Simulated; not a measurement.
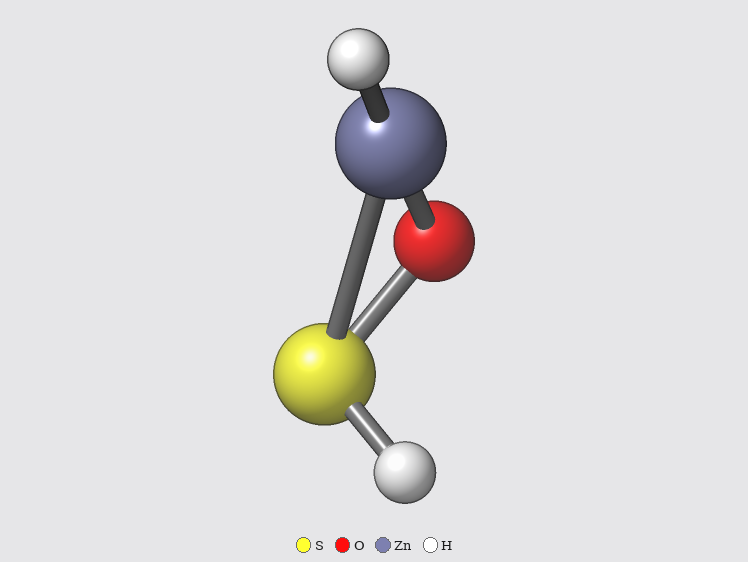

Computed geometry: PBE0-D4/def2-TZVP optimisation. No frequency run is at hand to confirm it as a minimum. Level of theory: RKS PBE0-D4/def2-TZVPP.

Give the LUMO energy (Kohn–Sham orbital) at this level.

Answer. −0.95 eV.

Give the HOMO energy (Kohn–Sham orbital) at this level.

Answer. −6.35 eV.

The PBE0-D4/def2-TZVPP run behind this (5 atoms in its input) needed 3 s (wall time) on 2 threads of Arm Neoverse V1. The host was shared with other jobs. The program was a development build.
